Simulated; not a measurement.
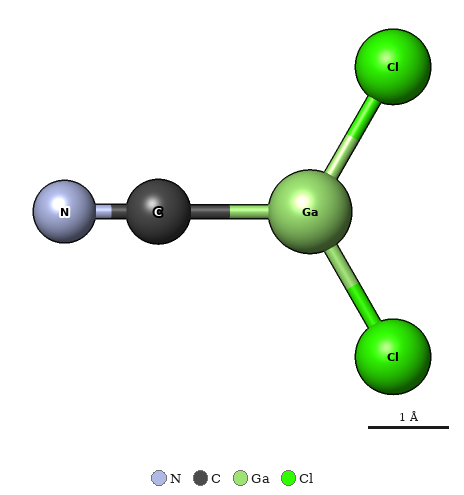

The input geometry (ball-and-stick view, seen on its broad side). Sticks mark near contacts. Bond lengths as drawn: Cl–Ga 2.11 Å, C–Ga 1.92 Å and C–N 1.19 Å.

# CCl2GaN: frequency calculation

The run: frequency calculation of CCl2GaN, SMILES N#[C][Ga]([Cl])[Cl]. Method and program: MP2/6-31G*, RHF.

The geometry was optimised with MP2/6-31G*.

## The input
```yaml
crystal:
  periodic: [false, false, false]
  atoms:
    - {symbol: N, position_ang: [0.919665, -1.332612, 1.935573]}
    - {symbol: C, position_ang: [0.491335, -0.711930, 1.020478]}
    - {symbol: Ga, position_ang: [-0.200902, 0.290810, -0.458908]}
    - {symbol: Cl, position_ang: [-1.740016, -0.523079, -1.650456]}
    - {symbol: Cl, position_ang: [0.579818, 2.203211, -0.888186]}
basis:
  gaussian:
    orbitals: "6-31G*"
correlation:
  method: mp2
phonons:
  temperatures: {t_min: 298.15, t_max: 298.15, t_step: 1}
```

Machine: 1 thread of Intel Xeon (Granite Rapids), 32 GiB of memory available, shared host.

Run as:
```bash
dft run input.yaml --threads 1 --pin off --max-ram 3480MiB --events-out events.jsonl --progress --plain --runs-dir runs
```

## Output
```
Functional definition: HF
  name "HF"
  exchange = exact_x
  correlation = 0
these checks for a lower state are left out or cut short: cluster_reference
1044 factors; integrals over basis functions are off by at most 2.1e-4 eV
mean field evaluation 1: about -79845.0648 eV, gradient 3.2e1 eV
mean field evaluation 2: about -79845.1468 eV, gradient 3.2e1 eV
mean field evaluation 4: about -79848.0669 eV, gradient 3.4e0 eV
mean field evaluation 8: about -79848.1247 eV, gradient 4.6e-1 eV
mean field -79848.12548986 eV, -2934.3644887490 hartree, gradient 1.0e-6 eV, S^2 0.000000; 0 other end points of the search recorded, 0 dependent functions left out; unrestricted orbitals would lower it
21 core orbitals not correlated: weight in the atoms' cores, before any rotation towards them, 1.000 or more for the frozen orbitals, at most 0.000 for the correlated occupied ones
reference -79848.12548986 eV, -2934.3644887490 hartree; 18, 18 occupied and 64, 64 virtual orbitals, 1044 factors
second order -21.27734609 eV of doubles, -0.00000000 eV of singles
the calculation of the forces begins
mean field evaluation 16: about -79848.0264 eV, gradient 5.9e-1 eV
these checks for a lower state are left out or cut short: starts, cluster_reference, orbital_swaps, neighbouring_geometries, increment
1044 factors; integrals over basis functions are off by at most 2.1e-4 eV
mean field -79848.11988108 eV, -2934.3642826301 hartree, gradient 6.4e-6 eV, S^2 0.000000; 0 other end points of the search recorded, 0 dependent functions left out
[... from here on the field's lines of each further geometry are left out, up to the last ...]
21 core orbitals not correlated: weight in the atoms' cores, before any rotation towards them, 1.000 or more for the frozen orbitals, at most 0.000 for the correlated occupied ones
reference -79848.12539447 eV, -2934.3644852434 hartree; 18, 18 occupied and 64, 64 virtual orbitals, 1044 factors
second order -21.27743671 eV of doubles, -0.00000000 eV of singles
the calculation of the forces begins
mean field evaluation 256: about -79848.0263 eV, gradient 5.9e-1 eV
these checks for a lower state are left out or cut short: starts, cluster_reference, orbital_swaps, neighbouring_geometries, increment
1044 factors; integrals over basis functions are off by at most 2.1e-4 eV
mean field -79848.12557582 eV, -2934.3644919080 hartree, gradient 1.2e-6 eV, S^2 0.000000; 0 other end points of the search recorded, 0 dependent functions left out
21 core orbitals not correlated: weight in the atoms' cores, before any rotation towards them, 1.000 or more for the frozen orbitals, at most 0.000 for the correlated occupied ones
reference -79848.12557582 eV, -2934.3644919080 hartree; 18, 18 occupied and 64, 64 virtual orbitals, 1044 factors
second order -21.27725538 eV of doubles, -0.00000000 eV of singles
the calculation of the forces begins
Total energy: -79869.40283595 eV, -2935.1464167954 hartree
Atom 0 at     0.919665    -1.332612     1.935573 Å, force    -0.000217     0.000475    -0.000223 eV/Å
Atom 1 at     0.491335    -0.711930     1.020478 Å, force    -0.000010    -0.000204    -0.000426 eV/Å
Atom 2 at    -0.200902     0.290810    -0.458908 Å, force     0.000289    -0.000308     0.000718 eV/Å
Atom 3 at    -1.740016    -0.523079    -1.650456 Å, force    -0.000057     0.000008    -0.000057 eV/Å
Atom 4 at     0.579818     2.203211    -0.888186 Å, force    -0.000004     0.000029    -0.000011 eV/Å
Dipole moment:    -0.126483     0.183280    -0.270217 e Å
Vibrations: 90.25 118.50 132.33 287.37 317.62 402.56 486.83 515.26 2123.01 cm⁻¹, zero-point energy 0.277336 eV
Checks for a lower state left out: cluster_reference
```

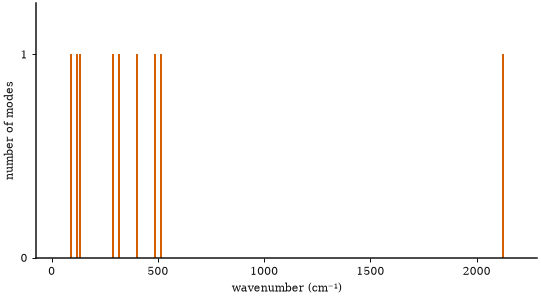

Harmonic vibrational wavenumbers from the force constants; neighbouring modes closer than 9 cm⁻¹ are counted in one stick. 9 modes from 90 to 2123 cm⁻¹, none imaginary.

## Key numbers

| quantity | value |
| --- | --- |
| outcome | converged |
| total energy | −2935.146417 hartree |
| SCF energy | −2934.364489 hartree |
| MP2 energy | −2935.146417 hartree |
| correlation energy | −0.781928 hartree |
| basis functions | 103 |
| largest force | 0.001 eV/Å |
| SCF solution under orbital rotations | stable within restricted orbitals |
| zero-point energy | 0.010192 hartree |
| wavenumbers, lowest and highest | 90 and 2123 cm⁻¹ |
| wall time | 2.1 min |
| peak memory | 0.27 GiB |
